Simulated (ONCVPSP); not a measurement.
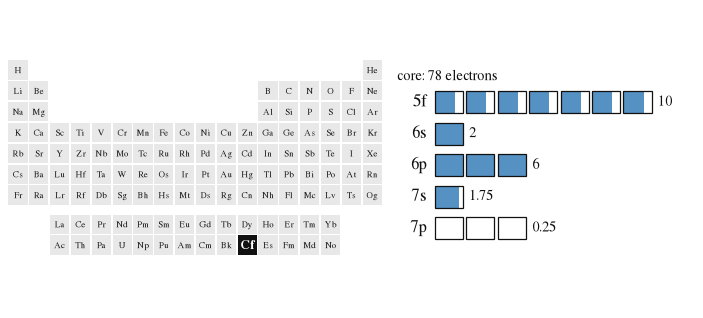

Left, the place of californium in the periodic table; right, the valence shells of the reference configuration: a box for each of the 2l + 1 orbitals, shaded by the share of the shell that is filled, with the electron count at the right.

**Pseudopotential generation for Cf (part 1 of 2)**

Californium (Cf, Z = 98), core [Xe] 4f14 5d10, reference valence 5f10 6s2 6p6 7s1.75 7p0.25, valence charge 20. Computed at this level: ONCV potential, PBE, fully relativistic, made with ONCVPSP 4.0.1.

## Summary

- outcome: generated, with a spurious state above the valence levels
- cutoffs needed: 49 Ha and 55 Ha (the cutoffs at which the residual kinetic energy of the hardest occupied pseudo-wave falls to 1 and 0.1 mHa per electron)
- ghost test: no bound ghost flagged; GHOST(+) flagged for s at 8.8 eV, p3/2 at 66.0 eV
- configuration tests: 2 of 4 tests not solved
- rms error of d²Exc/dni dnj: 5.67 mHa without and 2.03 mHa with the model core
- largest excitation error among the tests solved: +0.5 meV (all-electron minus pseudo) for 5f10 6s2 6p6 7s1 7p0
- clearest signs, in the scattering phases, of states that the all-electron atom lacks: p3/2 near 2.4 Ha
- range over which the phases arctan(r R′/R) at the test radius agree within 0.05 rad (a looser test near the poles than one of phase shifts): s: up to about 0.2 Ha; p3/2: up to about 2.3 Ha; p1/2: up to about 3.0 Ha; d5/2: up to about 2.6 Ha; d3/2: up to about 2.5 Ha; f7/2: over the whole range computed; f5/2: over the whole range computed
- hardware: 1 CPU thread, shared host
- wall time: 12 s

## Remarks

The scattering phases show a p3/2 state near 2.4 Ha, 2.5 Ha above the channel's reference energy, that the all-electron atom lacks; it spoils states at that energy. Warnings of the program, in the generation or the tests: wellstate: moderately localized bound state found for n= 6 l= 2; psatom_r: WARNING lschvkbb convergence error n,l,kap,iter= 3 1 -2.

## Input file
```
# ATOM AND REFERENCE CONFIGURATION
# atsym  z   nc   nv     iexc    psfile
  Cf 98.00   13    5        4      upf
#
#   n    l    f
    1    0    2.00
    2    0    2.00
    2    1    6.00
    3    0    2.00
    3    1    6.00
    3    2   10.00
    4    0    2.00
    4    1    6.00
    4    2   10.00
    4    3   14.00
    5    0    2.00
    5    1    6.00
    5    2   10.00
    5    3   10.00
    6    0    2.00
    6    1    6.00
    7    0    1.75
    7    1    0.25
#
# PSEUDOPOTENTIAL AND OPTIMIZATION
# lmax
    3
#
#   l,   rc,      ep,       ncon, nbas, qcut
    0    2.40    0.00    3    6    4.10
    1    2.70    0.00    5    9    4.10
    2    2.40    0.07    4    7    4.00
    3    1.55    0.00    3    8   11.30
#
# LOCAL POTENTIAL
# lloc, lpopt,  rc(5),   dvloc0
    4    2    1.10    0.00
#
# VANDERBILT-KLEINMAN-BYLANDER PROJECTORs
# l, nproj, debl
    0    2    3.80
    1    2    3.00
    2    2    0.70
    3    2    1.80
#
# MODEL CORE CHARGE
# icmod, fcfact, rcfact
    3    2.25    1.75
#
# LOG DERIVATIVE ANALYSIS
# epsh1, epsh2, depsh
   -4.00    5.00    0.02
#
# OUTPUT GRID
# rlmax, drl
    6.00    0.01
#
# TEST CONFIGURATIONS
# ncnf
    4
# nvcnf
#   n    l    f
    5
    5    3   10.00
    6    0    2.00
    6    1    6.00
    7    0    2.00
    7    1    0.00
#
    5
    5    3   10.00
    6    0    2.00
    6    1    6.00
    7    0    1.00
    7    1    0.00
#
    5
    5    3   10.00
    6    0    2.00
    6    1    6.00
    7    0    0.00
    7    1    0.00
#
    5
    5    3    8.00
    6    0    2.00
    6    1    6.00
    7    0    0.00
    7    1    0.00
#
```

Launched with:
```bash
oncvpspr.x < Cf.dat > Cf.out
```

## The program's output (extracts)
```
ONCVPSP  (Optimized Norm-Conservinng Vanderbilt PSeudopotential)
relativistic version 4.0.1

#   n    l    f        energy (Ha)
    1    0    2.00    -4.9778477D+03
    2    0    2.00    -9.5260139D+02
    2    1    6.00    -7.2608713D+02    -9.1987925D+02
    3    0    2.00    -2.4519188D+02
    3    1    6.00    -1.8501350D+02    -2.3041339D+02
    3    2   10.00    -1.5356635D+02    -1.6240737D+02
    4    0    2.00    -6.4698924D+01
    4    1    6.00    -4.5726277D+01    -5.7936127D+01
    4    2   10.00    -3.3027933D+01    -3.5215326D+01
    4    3   14.00    -1.8581525D+01    -1.9180968D+01
    5    0    2.00    -1.4729060D+01
    5    1    6.00    -8.8857804D+00    -1.1986766D+01
    5    2   10.00    -4.4558556D+00    -4.9158573D+00
    5    3   10.00    -1.3575509D-01    -1.9504185D-01
    6    0    2.00    -2.0742644D+00
    6    1    6.00    -7.9729999D-01    -1.2718569D+00
    7    0    1.75    -1.5731323D-01
    7    1    0.25    -3.5790987D-02    -5.6708115D-02

Reference configufation results
  iterations    39
  all-electron total energy (Ha)   -3.31091422D+04

Begin loop to  construct optimized pseudo wave functions
and semi-local pseudopoentials for all angular momenta

Calculating optimized projector #   1

 for l=   0

    Fraction of norm inside rc  0.984795
    Optimizing pswf for qcut=   4.10 a_B^-1,  ecut=   8.42 Ha
    Residual kinetic energy error=  1.40D-05 Ha

    Energy error per electron        Cutoff
         Ha          eV             Ha
         0.01000     0.27211        3.17
         0.00100     0.02721        4.16
         0.00010     0.00272        5.53
         0.00001     0.00027       12.18

Calculating optimized projector #   2

 for l=   0

    Fraction of norm inside rc  0.109141
    Optimizing pswf for qcut=   4.10 a_B^-1,  ecut=   8.42 Ha
    Residual kinetic energy error=  7.34D-05 Ha

    Energy error per electron        Cutoff
         Ha          eV             Ha
         0.01000     0.27211        2.46
         0.00100     0.02721        4.00
         0.00010     0.00272        8.10
         0.00001     0.00027       21.52

Calculating optimized projector #   1

 for l=   1

    Fraction of norm inside rc  0.930211
    Optimizing pswf for qcut=   4.10 a_B^-1,  ecut=   8.42 Ha
    Residual kinetic energy error=  2.70D-05 Ha

    Energy error per electron        Cutoff
         Ha          eV             Ha
         0.01000     0.27211        4.16
         0.00100     0.02721        5.39
         0.00010     0.00272        6.82
         0.00001     0.00027       28.11

Calculating optimized projector #   2

 for l=   1

    Fraction of norm inside rc  0.024693
    Optimizing pswf for qcut=   4.10 a_B^-1,  ecut=   8.42 Ha
    Residual kinetic energy error=  8.99D-06 Ha

    Energy error per electron        Cutoff
         Ha          eV             Ha
         0.01000     0.27211        2.36
         0.00100     0.02721        3.91
         0.00010     0.00272        5.20
         0.00001     0.00027        8.11

Calculating optimized projector #   1

 for l=   1

    Fraction of norm inside rc  0.980926
    Optimizing pswf for qcut=   4.10 a_B^-1,  ecut=   8.42 Ha
    Residual kinetic energy error=  1.77D-04 Ha

    Energy error per electron        Cutoff
         Ha          eV             Ha
         0.01000     0.27211        5.84
         0.00100     0.02721        7.31
         0.00010     0.00272       10.03
         0.00001     0.00027       29.47

Calculating optimized projector #   2

 for l=   1

    Fraction of norm inside rc  0.054117
    Optimizing pswf for qcut=   4.10 a_B^-1,  ecut=   8.42 Ha
    Residual kinetic energy error=  1.47D-05 Ha

    Energy error per electron        Cutoff
         Ha          eV             Ha
         0.01000     0.27211        3.81
         0.00100     0.02721        5.80
         0.00010     0.00272        7.25
         0.00001     0.00027        9.46

WARNING wellstate: moderately localized bound state found for n= 6 l=  2
WARNING scattering state with energy  0.05000000
WARNING will be used for the first projector

   Wellstate for l =  2  n =  6 kap= -3
     eigenvalue =   0.0500
     asymptotic potential =   0.5500
     half-point radius =  4.0157

   Wellstate for l =  2  n =  7 kap= -3
     eigenvalue =   0.7500
     asymptotic potential =   1.2500
     half-point radius =  4.6228

Calculating optimized projector #   1

 for l=   2

    Fraction of norm inside rc  0.481741
    Optimizing pswf for qcut=   4.00 a_B^-1,  ecut=   8.00 Ha
    Residual kinetic energy error=  2.68D-05 Ha

    Energy error per electron        Cutoff
         Ha          eV             Ha
         0.01000     0.27211        4.30
         0.00100     0.02721        5.89
         0.00010     0.00272        7.23
         0.00001     0.00027       15.72

Calculating optimized projector #   2

 for l=   2

    Fraction of norm inside rc  0.251874
    Optimizing pswf for qcut=   4.00 a_B^-1,  ecut=   8.00 Ha
    Residual kinetic energy error=  6.51D-05 Ha

    Energy error per electron        Cutoff
         Ha          eV             Ha
         0.01000     0.27211        4.66
         0.00100     0.02721        6.32
         0.00010     0.00272        7.72
         0.00001     0.00027       16.36

   Wellstate for l =  2  n =  6 kap=  2
     eigenvalue =   0.0700

   Wellstate for l =  2  n =  7 kap=  2
     eigenvalue =   0.7190

Calculating optimized projector #   1

 for l=   2

    Fraction of norm inside rc  0.525880
    Optimizing pswf for qcut=   4.00 a_B^-1,  ecut=   8.00 Ha
    Residual kinetic energy error=  6.88D-05 Ha

    Energy error per electron        Cutoff
         Ha          eV             Ha
         0.01000     0.27211        4.78
         0.00100     0.02721        6.45
         0.00010     0.00272        7.77
         0.00001     0.00027       11.53

Calculating optimized projector #   2

 for l=   2

    Fraction of norm inside rc  0.246111
    Optimizing pswf for qcut=   4.00 a_B^-1,  ecut=   8.00 Ha
    Residual kinetic energy error=  1.59D-04 Ha

    Energy error per electron        Cutoff
         Ha          eV             Ha
         0.01000     0.27211        5.09
         0.00100     0.02721        6.80
         0.00010     0.00272        8.81
         0.00001     0.00027       16.36

   Wellstate for l =  3  n =  6 kap= -4
     eigenvalue =   1.6642
     asymptotic potential =   2.1642
     half-point radius =  2.6809

Calculating optimized projector #   1

 for l=   3

    Fraction of norm inside rc  0.775759
    Optimizing pswf for qcut=  11.30 a_B^-1,  ecut=  63.90 Ha
    Residual kinetic energy error=  1.15D-06 Ha

    Energy error per electron        Cutoff
         Ha          eV             Ha
         0.01000     0.27211       41.62
         0.00100     0.02721       48.78
         0.00010     0.00272       54.46
         0.00001     0.00027       58.95

Calculating optimized projector #   2

 for l=   3

    Fraction of norm inside rc  0.148232
    Optimizing pswf for qcut=  11.30 a_B^-1,  ecut=  63.90 Ha
    Residual kinetic energy error=  1.40D-06 Ha

    Energy error per electron        Cutoff
         Ha          eV             Ha
         0.01000     0.27211       41.23
         0.00100     0.02721       49.21
         0.00010     0.00272       55.51
         0.00001     0.00027       60.09

   Wellstate for l =  3  n =  6 kap=  3
     eigenvalue =   1.6050

Calculating optimized projector #   1

 for l=   3

    Fraction of norm inside rc  0.802563
    Optimizing pswf for qcut=  11.30 a_B^-1,  ecut=  63.90 Ha
    Residual kinetic energy error=  8.73D-07 Ha

    Energy error per electron        Cutoff
         Ha          eV             Ha
         0.01000     0.27211       42.04
         0.00100     0.02721       49.14
         0.00010     0.00272       54.74
         0.00001     0.00027       59.01

Calculating optimized projector #   2

 for l=   3

    Fraction of norm inside rc  0.145004
    Optimizing pswf for qcut=  11.30 a_B^-1,  ecut=  63.90 Ha
    Residual kinetic energy error=  1.57D-06 Ha

    Energy error per electron        Cutoff
         Ha          eV             Ha
         0.01000     0.27211       41.51
         0.00100     0.02721       49.49
         0.00010     0.00272       55.70
         0.00001     0.00027       60.31

Construct Vanderbilt / Kleinmman-Bylander projectors

B matrix Hermiticity error, ll=  0  kap= -1
   1   2    2.0895D-04

  Orthonormal projector coefficients  8.7964E+00  1.4572E+00

B matrix Hermiticity error, ll=  1  kap= -2
   1   2    3.3056D-05

  Orthonormal projector coefficients  7.0259E+00  7.0379E-01

B matrix Hermiticity error, ll=  1  kap=  1
   1   2    7.6974D-05

  Orthonormal projector coefficients  7.0060E+00  9.2614E-01

B matrix Hermiticity error, ll=  2  kap= -3
   1   2    5.9162D-05

  Orthonormal projector coefficients  5.2125E+00  4.0842E-01

B matrix Hermiticity error, ll=  2  kap=  2
   1   2    6.2735D-05

  Orthonormal projector coefficients  5.2897E+00  4.2512E-01

B matrix Hermiticity error, ll=  3  kap= -4
   1   2    4.7284D-04

  Orthonormal projector coefficients -6.6441E+00 -1.4111E+00

B matrix Hermiticity error, ll=  3  kap=  3
   1   2    4.9319D-04

  Orthonormal projector coefficients -6.8871E+00 -1.5145E+00

 Orthonormal scalar projector coefficients, l =  1
  6.9496E+00  7.6310E-01  8.0827E-02  3.6785E-03

 Orthonormal spin-orbit projector coefficients, l =  1
 -1.1353E+00  8.1543E-01  2.1644E-01 -3.1476E-02

 Orthonormal scalar projector coefficients, l =  2
  5.2387E+00  4.1450E-01  4.9881E-03  2.5652E-04

 Orthonormal spin-orbit projector coefficients, l =  2
 -1.5544E-01  9.4363E-02  2.6668E-02 -3.1569E-03

 Orthonormal scalar projector coefficients, l =  3
 -6.7482E+00 -1.4554E+00 -3.0299E-05 -6.2648E-06

 Orthonormal spin-orbit projector coefficients, l =  3
  7.0445E-02  2.9248E-02 -5.1755E-04 -1.9426E-04

Model core correction analysis
  based on d2Exc/dn_idn_j

d2excae - all-electron derivatives

   -1.261678D-02   -1.168625D-02   -8.631245D-03   -1.692037D-03
   -5.182984D-04
   -1.168619D-02   -1.700040D-02   -1.303481D-02   -9.973051D-04
   -3.972522D-04
   -8.631197D-03   -1.303481D-02   -1.399548D-02   -2.726006D-03
   -6.226055D-04
   -1.691830D-03   -9.971931D-04   -2.725446D-03   -2.213993D-02
   -1.551190D-02
   -5.180240D-04   -3.972409D-04   -6.222560D-04   -1.550804D-02
   -2.514413D-02

d2excps - pseudofunction derivatives with no core correction

   -2.531659D-02   -2.241549D-02   -1.566828D-02   -2.483501D-03
   -8.017395D-04
   -2.241441D-02   -3.179577D-02   -1.676651D-02   -2.317971D-03
   -5.285346D-04
   -1.566824D-02   -1.676654D-02   -1.887908D-02   -3.509534D-03
   -7.372377D-04
   -2.483066D-03   -2.317686D-03   -3.508369D-03   -2.598102D-02
   -1.760840D-02
   -8.013653D-04   -5.285169D-04   -7.366757D-04   -1.759830D-02
   -2.883656D-02

rms 2nd derivative error    5.672676E-03

rmatch, rhocmatch    0.9472   17.0948

Teter function model core charge with specified parameters

d2excps - pseudofunction derivatives with core correction

   -1.699751D-02   -1.533230D-02   -1.160005D-02   -2.119080D-03
   -6.433117D-04
   -1.533231D-02   -1.641321D-02   -1.219542D-02   -1.244136D-03
   -3.555596D-04
   -1.159998D-02   -1.219534D-02   -1.522254D-02   -3.335284D-03
   -6.318742D-04
   -2.118639D-03   -1.243844D-03   -3.334120D-03   -2.578565D-02
   -1.759035D-02
   -6.429310D-04   -3.555310D-04   -6.313087D-04   -1.758023D-02
   -2.882919D-02

rms 2nd derivative error    2.033850E-03

Pseudoatom total energy -128.639653

Diagnostic tests using Vanderbilt-Kleinman-Bylander pseudopotentials
  relativistic with J = L +/- 1/2 projectors

   l  kap   rcore       rmatch      e in        delta e    norm test   slope test

   0  -1   2.4084289   2.4815540  -2.0742644   0.0000066   1.0001951   1.0001819
   0  -1   2.4084289   2.4815540  -0.1573132   0.0000065   1.0000622   0.9999805

   1  -2   2.7145224   2.7969412  -0.7973000  -0.0000001   1.0000967   1.0000978
   1   1   2.7145224   2.7969412  -1.2718569   0.0000007   1.0001411   1.0001334
   1  -2   2.7145224   2.7969412  -0.0357910   0.0000003   1.0000156   1.0000133
   1   1   2.7145224   2.7969412  -0.0567081   0.0000011   1.0000213   1.0000182

   2  -3   2.4084289   2.4815540   0.0500000   0.0000012   1.0000820   1.0000820
   2   2   2.4084289   2.4815540   0.0190279   0.0000019   1.0000838   1.0000838
   2  -3   2.4084289   2.4815540   0.7500000   0.0000009   1.0001677   1.0001677
   2   2   2.4084289   2.4815540   0.7228638   0.0000008   1.0001736   1.0001736

   3  -4   1.5562567   1.6035080  -0.1357551  -0.0000286   1.0002060   1.0002073
   3   3   1.5562567   1.6035080  -0.1950419  -0.0000122   1.0002368   1.0001692
   3  -4   1.5562567   1.6035080   1.6642449   0.0000112   1.0004982   1.0004982
   3   3   1.5562567   1.6035080   1.6427305   0.0000208   1.0004927   1.0004927

Diagnostic tests using Vanderbilt-Kleinman-Bylander pseudopotentials
  relativistic with scalar and spin-orbit non-local projectors

   l  kap   rcore       rmatch      e in        delta e    norm test   slope test

   0  -1   2.4084289   2.4815540  -2.0742644   0.0000066   1.0001951   1.0001819
   0  -1   2.4084289   2.4815540  -0.1573132   0.0000065   1.0000622   0.9999805

   1  -2   2.7145224   2.7969412  -0.7973000  -0.0000028   1.0001135   1.0001122
   1   1   2.7145224   2.7969412  -1.2718569  -0.0000186   1.0002093   1.0001920
   1  -2   2.7145224   2.7969412  -0.0357910  -0.0000019   0.9999033   1.0000084
   1   1   2.7145224   2.7969412  -0.0567081  -0.0000068   0.9998740   1.0000822

   2  -3   2.4084289   2.4815540   0.0500000  -0.0005720   1.0000650   1.0000650
   2   2   2.4084289   2.4815540   0.0190279  -0.0005570   1.0000512   1.0000512
   2  -3   2.4084289   2.4815540   0.7500000  -0.0004668   1.0000249   1.0000249
   2   2   2.4084289   2.4815540   0.7228638  -0.0004179   1.0000016   1.0000016

   3  -4   1.5562567   1.6035080  -0.1357551  -0.0000271   1.0002061   1.0002093
   3   3   1.5562567   1.6035080  -0.1950419  -0.0000106   1.0002368   1.0001710
   3  -4   1.5562567   1.6035080   1.6642449   0.0000115   1.0004985   1.0004985
   3   3   1.5562567   1.6035080   1.6427305   0.0000210   1.0004930   1.0004930

Ghost test for J = L + 1/2

 Testing for bound ghosts
   n   l    E NL Schr. Eq   E Basis Diag.   E Cutoff

   1   0       -2.074258       -2.073984     22.40
   2   0       -0.157307       -0.144056     22.40

   2   1       -0.797300       -0.797295     54.04
   3   1       -0.035791        0.008415     54.04

   3   2       -0.035149       -0.019058     44.39

   4   3       -0.135784       -0.133624    160.67

 Testing for highly-localized positive-energy ghosts
       l    <radius>/rc     E Basis Diag.   E Cutoff

       0        0.701618        0.323531     22.40  WARNING - GHOST(+)

       1        0.778483        2.427156     54.04  WARNING - GHOST(+)

Ghost test for J = L - 1/2

 Testing for bound ghosts
   n   l    E NL Schr. Eq   E Basis Diag.   E Cutoff

   1   0       -2.074258       -2.073984     22.40
   2   0       -0.157307       -0.144056     22.40

   2   1       -1.271856       -1.271846     54.04
   3   1       -0.056707       -0.032346     54.04

   3   2       -0.050472       -0.039389     44.39

   4   3       -0.195054       -0.193628    160.67

 Testing for highly-localized positive-energy ghosts
       l    <radius>/rc     E Basis Diag.   E Cutoff

       0        0.701618        0.323531     22.40  WARNING - GHOST(+)

Test configuration 0

   n   l kap    f        eae           eps        diff
   1   0  -1  2.0000-4977.84770059
   2   0  -1  2.0000 -952.60139039
   2   1  -2  4.0000 -726.08713321
   2   1   1  2.0000 -919.87924852
   3   0  -1  2.0000 -245.19187697
   3   1  -2  4.0000 -185.01350092
   3   1   1  2.0000 -230.41339062
   3   2  -3  6.0000 -153.56634502
   3   2   2  4.0000 -162.40736557
   4   0  -1  2.0000  -64.69892364
   4   1  -2  4.0000  -45.72627733
   4   1   1  2.0000  -57.93612726
   4   2  -3  6.0000  -33.02793339
   4   2   2  4.0000  -35.21532640
   4   3  -4  8.0000  -18.58152490
   4   3   3  6.0000  -19.18096804
   5   0  -1  2.0000  -14.72905966
   5   1  -2  4.0000   -8.88578041
   5   1   1  2.0000  -11.98676555
   5   2  -3  6.0000   -4.45585558
   5   2   2  4.0000   -4.91585732
   5   3  -4  5.7143   -0.13575509   -0.13578374   -2.86E-05
   5   3   3  4.2857   -0.19504185   -0.19505400   -1.22E-05
   6   0  -1  2.0000   -2.07426435   -2.07425775    6.60E-06
   6   1  -2  4.0000   -0.79729999   -0.79730013   -1.34E-07
   6   1   1  2.0000   -1.27185687   -1.27185614    7.32E-07
   7   0  -1  1.7500   -0.15731323   -0.15730671    6.52E-06
   7   1  -2  0.1667   -0.03579099   -0.03579072    2.68E-07
   7   1   1  0.0833   -0.05670812   -0.05670698    1.13E-06

    Total energies and differences
      AE_ref= -3.31091422E+04  AE_tst= -3.31091422E+04  dif=  0.00E+00
      PS_ref= -1.28639653E+02  PS_tst= -1.28639653E+02  dif= -2.90E-12
      PSP excitation error=  2.90E-12

Test configuration 1
```

(Continued in part 2.)
